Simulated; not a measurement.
# TaNH₂F₅: geometry relaxation (part 1 of 2)

TaNH₂F₅, multiplicity 2, computed with UKS PBE/def2-SVP.

The input holds or restrains some coordinates. It belongs to a series of runs on one base structure; here: pulled along the bonds that form and break, towards end B. Figures and captions count atoms from 1; the log counts them from 0 in places.

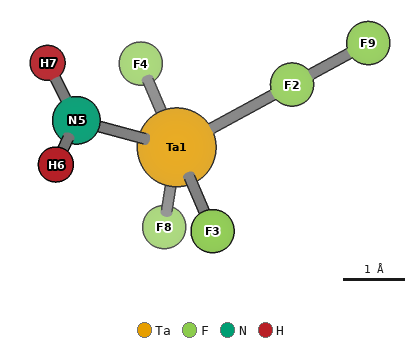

Fig. 1: The input geometry (ball-and-stick view, seen at a tilt; atoms are numbered from 1 in the order of the input). Sticks mark near contacts.

## Input
```yaml
crystal:
  periodic: [false, false, false]
  atoms:
    - { symbol: Ta, position_ang: [0.0, 0.0, 0.0] }
    - { symbol: F, position_ang: [2.18, 0.0, 0.0] }
    - { symbol: F, position_ang: [0.0, 0.0, 1.93] }
    - { symbol: F, position_ang: [0.0, 0.0, -1.93] }
    - { symbol: "N", position_ang: [-1.08, 1.8706, 0.0] }
    - { symbol: H, position_ang: [-1.6414, 2.1584, 0.8518] }
    - { symbol: H, position_ang: [-1.0486, 2.5007, -0.8518] }
    - { symbol: F, position_ang: [-0.965, -1.6714, 0.0] }
    - { symbol: F, position_ang: [3.62, 0.0, 0.0] }
magnetization:
  spin_polarized: true
  initial_magnetization: 1
basis:
  gaussian: { orbitals: def2-SVP }
hamiltonian:
  xc: pbe
relax:
  f_tol: 0.15
  max_steps: 25
  restrain:
    - { distance: [1, 8], at: 1.14, k: 30.0 }
    - { distance: [0, 1], at: 3.13, k: 30.0 }
output:
  orbitals: {}
```

Hardware: 4 threads of AMD EPYC 7571, 12 GiB of memory available, shared host.

Run as:
```bash
dft run input.yaml --threads 4 --pin off --max-ram 5120MiB --backend cpu --events-out ev --progress --plain --runs-dir out
```

## What the program printed
```
The last accepted step is kept in [file] (removed where the run ends without a failure and the disk answers)
Engine: dft, x86_64-unknown-linux-gnu
Functional definition: PBE
  parameter kappa = 0.804
  parameter beta = 0.06672455060314922
  exchange = pbe_x(kappa = kappa, mu = beta*pi^2/3)
  correlation = pbe_c(beta = beta)
1332 factors; their error is unknown
mean field evaluation 1: about -16618.6450 eV, gradient 6.5e1 eV
mean field evaluation 2: about -16164.6326 eV, gradient 2.5e2 eV
mean field evaluation 4: about -16624.9460 eV, gradient 5.1e1 eV
mean field evaluation 8: about -16635.4752 eV, gradient 2.1e0 eV
mean field evaluation 16: about -16635.4070 eV, gradient 1.3e-2 eV
mean field evaluation 32: about -16635.3570 eV, gradient 2.4e0 eV
mean field -16635.40699072 eV, -611.3399310252 hartree, gradient 4.8e-5 eV, S^2 0.752229; 2 other end points of the search recorded, 0 dependent functions left out
the calculation of the forces begins
reference -16635.40705602 eV, -611.3399334247 hartree; 34, 33 occupied and 92, 93 virtual orbitals, 1332 factors
relax step   1: F+E_penalty+E_count = -16635.40699072 eV  Δ(F+E_penalty+E_count) = +0.000e0 eV  max|allowed force component| = 1.138e1 eV/Å  E_restraint = 14.88750000 eV  max|allowed force component, restraints' pulls added| = 2.946e1 eV/Å  Δτ_max = 0.0000 Å  (77 SCF iters, accepted)
  distance F 1 - F 8 = 1.4400 Å
  distance Ta 0 - F 1 = 2.1800 Å
these checks for a lower state are left out or cut short: starts, cluster_reference, orbital_swaps, neighbouring_geometries, increment
1332 factors; their error is unknown
mean field -16634.90751868 eV, -611.3215757660 hartree, gradient 1.7e-5 eV, S^2 0.753177; 0 other end points of the search recorded, 0 dependent functions left out
the calculation of the forces begins
reference -16634.90758401 eV, -611.3215781669 hartree; 34, 33 occupied and 92, 93 virtual orbitals, 1332 factors
relax step   2: F+E_penalty+E_count = -16634.90751868 eV  Δ(F+E_penalty+E_count) = +4.995e-1 eV  max|allowed force component| = 8.674e0 eV/Å  E_restraint = 6.88567546 eV  max|allowed force component, restraints' pulls added| = 1.826e1 eV/Å  Δτ_max = 0.1959 Å  (47 SCF iters, accepted)
  distance F 1 - F 8 = 1.3863 Å
  distance Ta 0 - F 1 = 2.4988 Å
these checks for a lower state are left out or cut short: starts, cluster_reference, orbital_swaps, neighbouring_geometries, increment
1332 factors; their error is unknown
mean field -16633.99429600 eV, -611.2880154518 hartree, gradient 2.0e-5 eV, S^2 0.752239; 0 other end points of the search recorded, 0 dependent functions left out
the calculation of the forces begins
reference -16633.99436143 eV, -611.2880178561 hartree; 34, 33 occupied and 92, 93 virtual orbitals, 1332 factors
relax step   3: F+E_penalty+E_count = -16633.99429600 eV  Δ(F+E_penalty+E_count) = +9.132e-1 eV  max|allowed force component| = 8.662e0 eV/Å  E_restraint = 1.46948082 eV  max|allowed force component, restraints' pulls added| = 6.711e0 eV/Å  Δτ_max = 0.1924 Å  (48 SCF iters, accepted)
  distance F 1 - F 8 = 1.2873 Å
  distance Ta 0 - F 1 = 2.8539 Å
these checks for a lower state are left out or cut short: starts, cluster_reference, orbital_swaps, neighbouring_geometries, increment
1332 factors; their error is unknown
mean field -16634.43017021 eV, -611.3040335335 hartree, gradient 2.3e-5 eV, S^2 0.752397; 0 other end points of the search recorded, 0 dependent functions left out
the calculation of the forces begins
reference -16634.43023451 eV, -611.3040358964 hartree; 34, 33 occupied and 92, 93 virtual orbitals, 1332 factors
relax step   4: F+E_penalty+E_count = -16634.43017021 eV  Δ(F+E_penalty+E_count) = -4.359e-1 eV  max|allowed force component| = 5.467e0 eV/Å  E_restraint = 0.58296196 eV  max|allowed force component, restraints' pulls added| = 9.645e-1 eV/Å  Δτ_max = 0.1948 Å  (41 SCF iters, accepted)
  distance F 1 - F 8 = 1.3363 Å
  distance Ta 0 - F 1 = 3.1119 Å
these checks for a lower state are left out or cut short: starts, cluster_reference, orbital_swaps, neighbouring_geometries, increment
1332 factors; their error is unknown
mean field evaluation 64: about -16634.1504 eV, gradient 2.4e1 eV
mean field -16634.45000201 eV, -611.3047623386 hartree, gradient 1.9e-5 eV, S^2 0.752120; 0 other end points of the search recorded, 0 dependent functions left out
the calculation of the forces begins
reference -16634.45006687 eV, -611.3047647223 hartree; 34, 33 occupied and 92, 93 virtual orbitals, 1332 factors
relax step   5: F+E_penalty+E_count = -16634.45000201 eV  Δ(F+E_penalty+E_count) = -1.983e-2 eV  max|allowed force component| = 6.105e0 eV/Å  E_restraint = 0.54440835 eV  max|allowed force component, restraints' pulls added| = 4.380e-1 eV/Å  Δτ_max = 0.1999 Å  (41 SCF iters, accepted)
  distance F 1 - F 8 = 1.3302 Å
  distance Ta 0 - F 1 = 3.1183 Å
these checks for a lower state are left out or cut short: starts, cluster_reference, orbital_swaps, neighbouring_geometries, increment
1332 factors; their error is unknown
mean field -16634.59080617 eV, -611.3099367963 hartree, gradient 2.7e-5 eV, S^2 0.752468; 0 other end points of the search recorded, 0 dependent functions left out
the calculation of the forces begins
reference -16634.59087121 eV, -611.3099391864 hartree; 34, 33 occupied and 92, 93 virtual orbitals, 1332 factors
relax step   6: F+E_penalty+E_count = -16634.59080617 eV  Δ(F+E_penalty+E_count) = -1.408e-1 eV  max|allowed force component| = 5.024e0 eV/Å  E_restraint = 0.70725450 eV  max|allowed force component, restraints' pulls added| = 1.684e0 eV/Å  Δτ_max = 0.1730 Å  (41 SCF iters, rejected (line search))
  distance F 1 - F 8 = 1.3571 Å
  distance Ta 0 - F 1 = 3.1295 Å
these checks for a lower state are left out or cut short: starts, cluster_reference, orbital_swaps, neighbouring_geometries, increment
1332 factors; their error is unknown
mean field -16634.46260806 eV, -611.3052256025 hartree, gradient 2.0e-5 eV, S^2 0.752134; 0 other end points of the search recorded, 0 dependent functions left out
the calculation of the forces begins
reference -16634.46267293 eV, -611.3052279865 hartree; 34, 33 occupied and 92, 93 virtual orbitals, 1332 factors
relax step   7: F+E_penalty+E_count = -16634.46260806 eV  Δ(F+E_penalty+E_count) = -1.261e-2 eV  max|allowed force component| = 6.057e0 eV/Å  E_restraint = 0.55210723 eV  max|allowed force component, restraints' pulls added| = 2.924e-1 eV/Å  Δτ_max = 0.0444 Å  (36 SCF iters, accepted)
  distance F 1 - F 8 = 1.3315 Å
  distance Ta 0 - F 1 = 3.1183 Å
these checks for a lower state are left out or cut short: starts, cluster_reference, orbital_swaps, neighbouring_geometries, increment
1332 factors; their error is unknown
mean field -16634.53528676 eV, -611.3078964956 hartree, gradient 2.8e-5 eV, S^2 0.752260; 0 other end points of the search recorded, 0 dependent functions left out
the calculation of the forces begins
reference -16634.53535168 eV, -611.3078988812 hartree; 34, 33 occupied and 92, 93 virtual orbitals, 1332 factors
relax step   8: F+E_penalty+E_count = -16634.53528676 eV  Δ(F+E_penalty+E_count) = -7.268e-2 eV  max|allowed force component| = 5.571e0 eV/Å  E_restraint = 0.62615695 eV  max|allowed force component, restraints' pulls added| = 8.284e-1 eV/Å  Δτ_max = 0.0974 Å  (36 SCF iters, rejected (line search))
  distance F 1 - F 8 = 1.3441 Å
  distance Ta 0 - F 1 = 3.1197 Å
these checks for a lower state are left out or cut short: starts, cluster_reference, orbital_swaps, neighbouring_geometries, increment
1332 factors; their error is unknown
mean field evaluation 96: about -16634.4696 eV, gradient 1.7e-1 eV
mean field -16634.46978605 eV, -611.3054893888 hartree, gradient 1.2e-5 eV, S^2 0.752144; 0 other end points of the search recorded, 0 dependent functions left out
the calculation of the forces begins
reference -16634.46985088 eV, -611.3054917711 hartree; 34, 33 occupied and 92, 93 virtual orbitals, 1332 factors
relax step   9: F+E_penalty+E_count = -16634.46978605 eV  Δ(F+E_penalty+E_count) = -7.178e-3 eV  max|allowed force component| = 5.984e0 eV/Å  E_restraint = 0.55447238 eV  max|allowed force component, restraints' pulls added| = 9.329e-2 eV/Å  Δτ_max = 0.0487 Å  (37 SCF iters, accepted)
  distance F 1 - F 8 = 1.3320 Å
  distance Ta 0 - F 1 = 3.1203 Å
1332 factors; their error is unknown
mean field evaluation 128: about -16634.1382 eV, gradient 9.0e0 eV
```

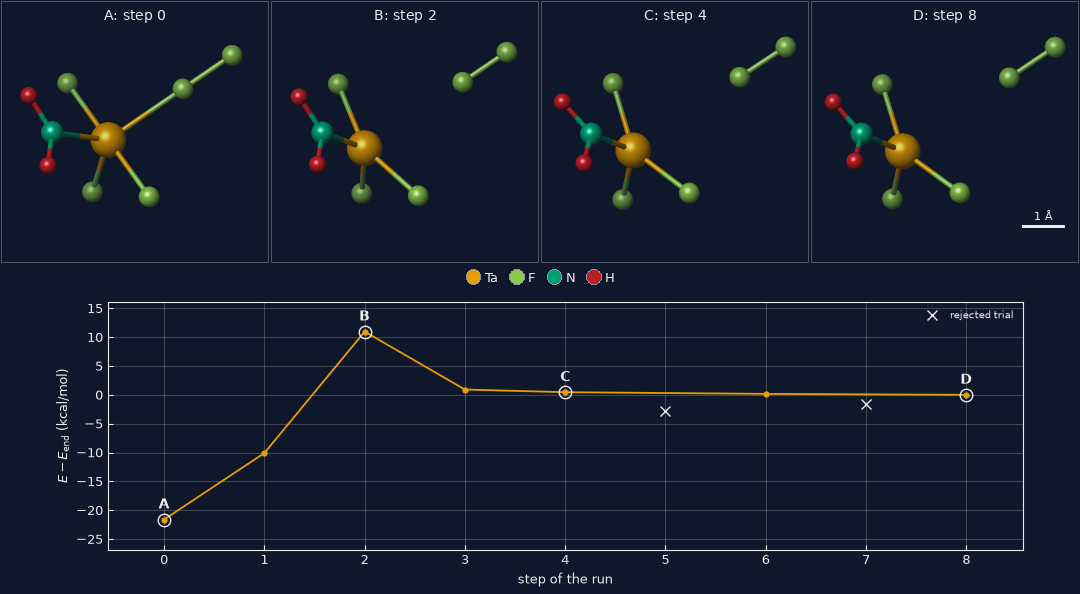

Fig. 2: Frames of the restrained relaxation (ball-and-stick view, seen at a tilt) above the curves, on which the letters mark them (the first geometry is step 0 here and step 1 in the log).

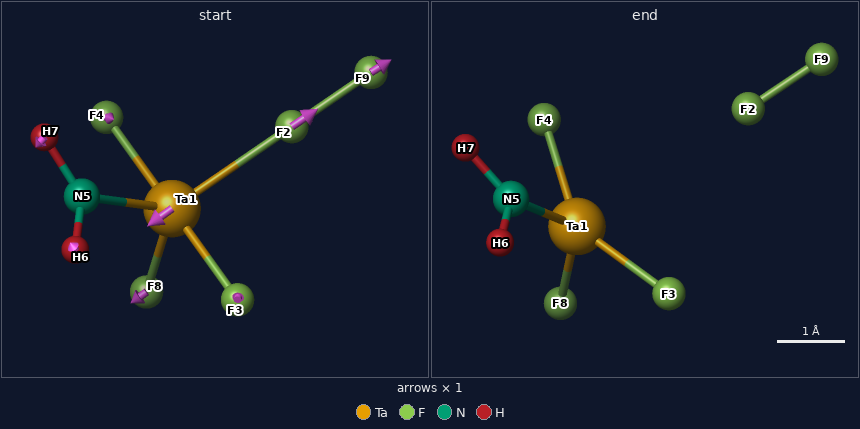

Fig. 3: Before (left) and after (right) the restrained relaxation, at one scale (ball-and-stick view, seen at a tilt). The pink arrows give the displacements, at true length. The largest move after the best rigid fit is that of F2, 0.48 Å. Largest moves by element: F 0.48 Å, Ta 0.46 Å, H 0.22 Å, N 0.04 Å. Distances before and after: Ta1–F2 2.180 → 3.120 Å, Ta1–N5 2.160 → 1.980 Å, F2–F9 1.440 → 1.332 Å, Ta1–F3 1.930 → 1.886 Å. Bonds break: Ta1–F2 (2.18 → 3.12 Å). Among the angles that change: F3–Ta1–F4 180.0° → 147.0°, N5–Ta1–F8 120.0° → 136.1°, H6–N5–H7 120.0° → 109.2°. Over 8 geometry steps the energy rises by 21.6 kcal/mol. The largest force component goes from 11 to 6 eV/Å. The line search rejected the trial steps at points 5, 7 (counted from 0) and went back. (Atoms are counted from 1 in the order of the input.)

Cost: the PBE/def2-SVP relaxation behind this (9 atoms in its input) took 94 s of wall time on 4 threads of AMD EPYC 7571. The machine was shared, so the time is rough. The program was a development build.
